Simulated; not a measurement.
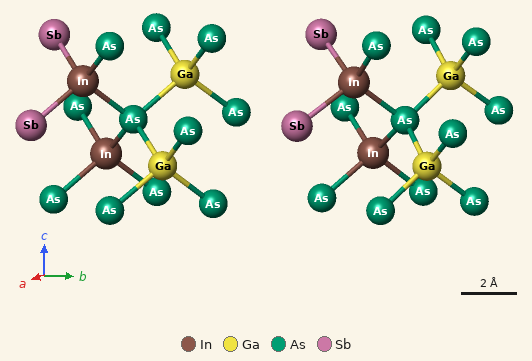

Two geometries of a crystal of In28Ga4As28Sb4 (a generated structure, set up in P1), drawn at one scale. One is the start of a relaxation, the other its converged end. Style: ball-and-stick. Shown: the atoms within 5.0 Å of the atom that moves most (axes of the cell of the calculation), slightly off an axis.

The calculation used an electronic-structure code, DFT, PBEsol, PAW, plane waves. Set-up: plane-wave cutoff 420 eV; k-point mesh 1 × 1 × 1; mesh shifted by (0.25, 0.25, 0.25); no spin polarisation; cell relaxed at fixed shape; force threshold 0.03 eV/Å; at most 80 steps.

### Which one is relaxed?

The right one is the relaxed one. The energy falls by 40.2 meV per atom in 5 geometry steps. The largest force component goes from 1.7 to 0.014 eV/Å. Pressure: 0.54 GPa at the start and 0.00 GPa at the end. The largest move relative to the cell is that of an As atom, 0.23 Å along +b. By element the largest moves are As 0.23 Å, In 0.20 Å, Ga 0.18 Å, Sb 0.17 Å. The drawn cell changes as follows: a = b = c 12.181 → 12.173 Å (−0.1 %); the volume changes by −0.2 %. Among the contacts that change: As–Ga 2.658 → 2.478 Å, As–Ga 2.627 → 2.454 Å, As–Ga 2.677 → 2.514 Å, In–Sb 2.632 → 2.770 Å. Bond angles that change, for instance: Ga–As–Ga 107.7° → 117.2°, As–Ga–As 107.6° → 116.9°, As–Ga–As 108.4° → 115.0°. The space group stays P1 (No. 1). The run took 7.5 s on 1 × NVIDIA GB200 with 8 threads of Arm Neoverse-V2, peak memory 2.3 GiB.
